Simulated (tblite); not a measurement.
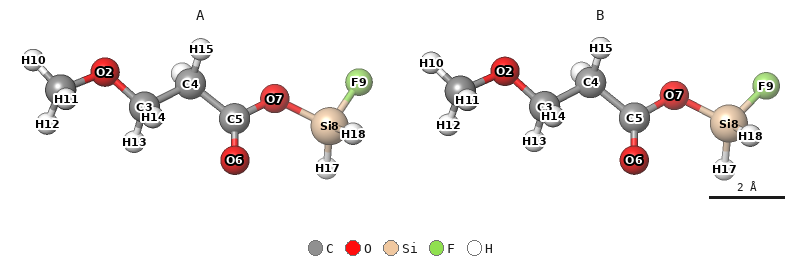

Two geometries of C₄H₉FO₃Si, drawn at one scale. One is the start of a relaxation, the other its converged end. The picture is a ball-and-stick view, seen at a tilt.

Theory: GFN2-xTB geometry optimisation, gas phase in tblite. 

### Which geometry has the lower energy?

Structure A is the relaxed one. The F atom moves most after the best rigid fit: 0.22 Å. Largest moves by element: F 0.22 Å, H 0.10 Å, O 0.09 Å, Si 0.08 Å, C 0.04 Å. Near-neighbour distances that change, for instance: H–Si 1.486 → 1.448 Å, C–O 1.437 → 1.404 Å, C–O 1.226 → 1.201 Å, C–O 1.355 → 1.330 Å. Bond angles that change, for instance: O–Si–F 108.1° → 98.8°, H–Si–H 110.9° → 118.5°, O–C–O 125.5° → 122.2°. The energy falls by 4.76 kcal/mol in 52 geometry steps. The run took 0.64 s on 1 thread of Arm Neoverse N1, on a shared host.
